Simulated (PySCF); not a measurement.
**C5H13NO3Si: density, localisation and related maps**

```xyz
23

C     3.6786   -1.1007   -0.4091
C     2.8382    0.1449   -0.5175
O     3.2846    1.2607   -0.5915
O     1.5450   -0.1202   -0.5256
Si    0.3540    1.0343   -0.7337
N     0.5878    2.1588    0.5491
O    -1.0609    0.2788   -0.7016
C    -1.7391   -0.4248    0.3167
C    -2.7100   -1.3958   -0.3481
C    -2.4661    0.5595    1.2274
H     4.7317   -0.8385   -0.3816
H     3.4767   -1.7399   -1.2656
H     3.4029   -1.6450    0.4912
H     0.3716    1.4646   -2.1206
H     1.5309    2.4973    0.6749
H    -0.0650    2.9198    0.6494
H    -1.0080   -0.9924    0.9066
H    -2.1698   -2.0530   -1.0243
H    -3.4502   -0.8437   -0.9211
H    -3.2139   -1.9964    0.4046
H    -3.0373    0.0245    1.9810
H    -3.1413    1.1712    0.6341
H    -1.7452    1.2088    1.7154
```

Geometry: GFN2-xTB.

Method: PySCF, PBE0/pcSseg-1, SCF density, gas phase, non-relativistic.

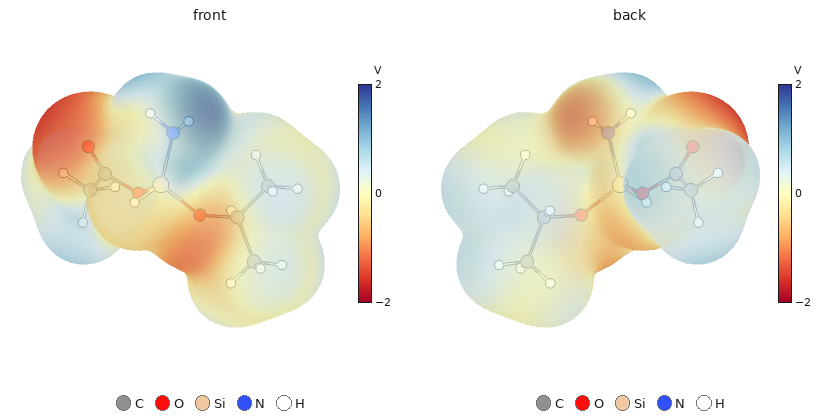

Figure 1. The electrostatic potential painted on the density surface at 0.001 e/bohr³, seen from the front and from behind; red is negative and blue positive.

> Where is the surface potential most negative and most positive?

The most negative region (about −1.5 V, or −35 kcal/mol for a unit charge) lies over O3, the most positive (about +1.3 V, or +30 kcal/mol for a unit charge) over H16. O3 is a likely acceptor of a hydrogen bond.

> How polar is the molecule by this calculation?

Its dipole moment is 1.91 D.

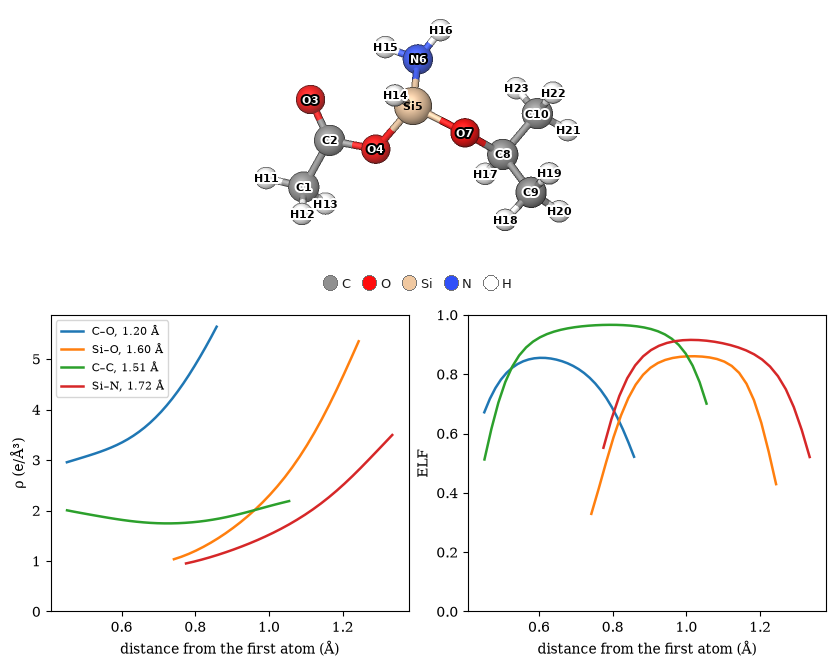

Figure 2. Electron density and ELF along straight lines between neighbouring atoms. The curves leave out the atomic cores. The structure is drawn too.

> Compare the contacts.

C–O (1.20 Å): ρ is about 3.4 e/Å³ halfway; the ELF peaks at about 0.85 between the atoms (a multiple bond).
Si–O (1.60 Å): ρ is about 1.2 e/Å³ halfway; the ELF peaks at about 0.85 between the atoms (a polar covalent bond).
C–C (1.51 Å): ρ at the midpoint is about 1.7 e/Å³; the ELF peaks at about 0.95 between the atoms (a covalent bond).
Si–N (1.72 Å): ρ is about 1.1 e/Å³ halfway; the ELF peaks at about 0.90 between the atoms (a shared but strongly polarised pair).

Cost: the PBE0/pcSseg-1 NMR shielding run behind this (23 atoms in its input) took 3.1 min of wall time on one thread of Intel Xeon at 2.5 GHz, with a peak memory of 1.1 GiB. The host was shared with other jobs.
